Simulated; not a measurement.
BF2H3OSi (SMILES FB(F)O[SiH3])

Input file:

```
crystal:
  periodic: [false, false, false]
  atoms:
    - { symbol: F, position_ang: [1.9656, -1.3575, 0.5547] }
    - { symbol: B, position_ang: [0.472, -1.216, 0.5747] }
    - { symbol: F, position_ang: [-0.3635, -2.3605, 0.2177] }
    - { symbol: O, position_ang: [-0.088, 0.0163, 1.0683] }
    - { symbol: Si, position_ang: [-0.4261, 0.9798, -0.3335] }
    - { symbol: H, position_ang: [-1.0718, 2.2581, 0.0975] }
    - { symbol: H, position_ang: [0.88, 1.31, -0.9622] }
    - { symbol: H, position_ang: [-1.2761, 0.3127, -1.273] }
basis:
  gaussian: { orbitals: def2-SVP }
hamiltonian:
  xc: b3lyp
  dispersion: d4
relax:
  f_tol: 0.015
  max_steps: 40
output:
  orbitals: {}
```

Run with:

```sh
dft run input.yaml --threads 1 --pin off --max-ram 2048MiB --backend cpu --events-out ev --progress --plain --runs-dir out
```

The fields are those of the relaxed geometry.

All numbers below come from RKS B3LYP-D4/def2-SVP.

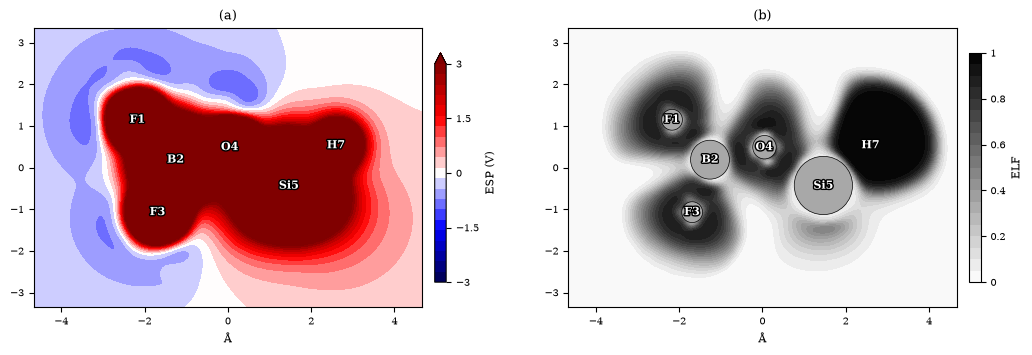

Figure 1. (a) electrostatic potential; (b) ELF on the plane of atoms F1, B2 and F3. Grey discs cover the atomic cores in the ELF map.

Describe what can be read from this map.

- The plane passes through F, B, O, Si and H nuclei.
- B–F (1.32 Å): the ELF peaks at about 0.85 between the atoms (a shared but strongly polarised pair).
- B–O (1.34 Å): the ELF peaks at about 0.90 between the atoms, as expected for a polar covalent bond.
- Si–O (1.69 Å): the ELF peaks at about 0.90 between the atoms, as expected for a shared but strongly polarised pair.
- Si–H (1.48 Å): the ELF climbs to about 1 towards the hydrogen, as it does in any bond to H.
- The ELF also peaks beside F3, F1 and O4, away from the bonds: lone-pair regions.
- In this plane, outside the dense part of the molecule, the potential is most negative (−1.0 V) near O4.

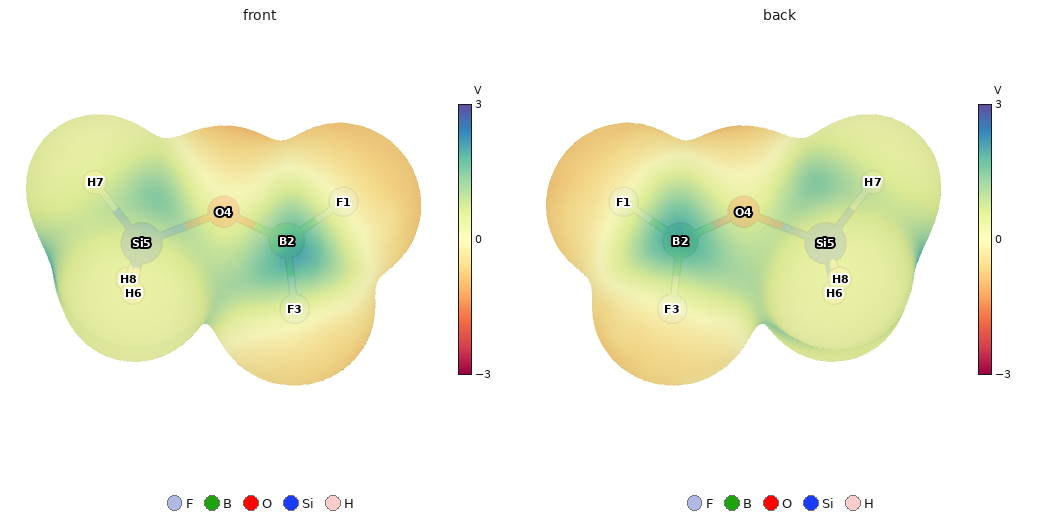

Figure 2. The molecular electrostatic potential painted on the density surface at 0.002 e/bohr³, seen from the front and from behind; the colour scale runs from red (negative) to blue (positive).

Where is the surface potential most negative and most positive?

The most negative region (about −0.9 V) lies over O4, the most positive (about +2.0 V) over B2 and Si5.

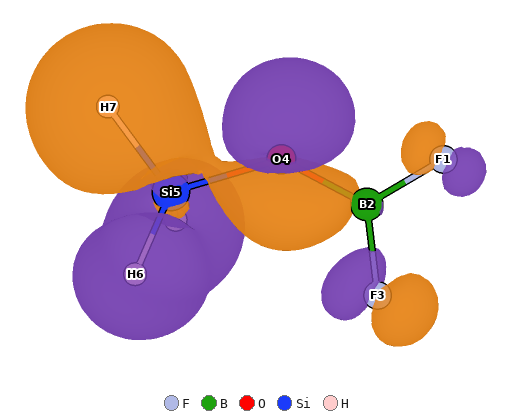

Figure 3. The HOMO−1 at ±0.08 Å⁻³ᐟ² (orange and purple are the two phases), seen at a tilt.

Describe this orbital and give its energy.

Its weight (Hirshfeld) is mainly on O4 (about 30 %), Si5 (about 25 %), H7 (about 20 %), H6 (about 10 %) and H8 (about 10 %). Its energy is −9.40 eV.

Time and hardware: the B3LYP-D4/def2-SVP relaxation behind this (8 atoms in its input) took 3 min on one thread (processor not recorded). The program was a development build.
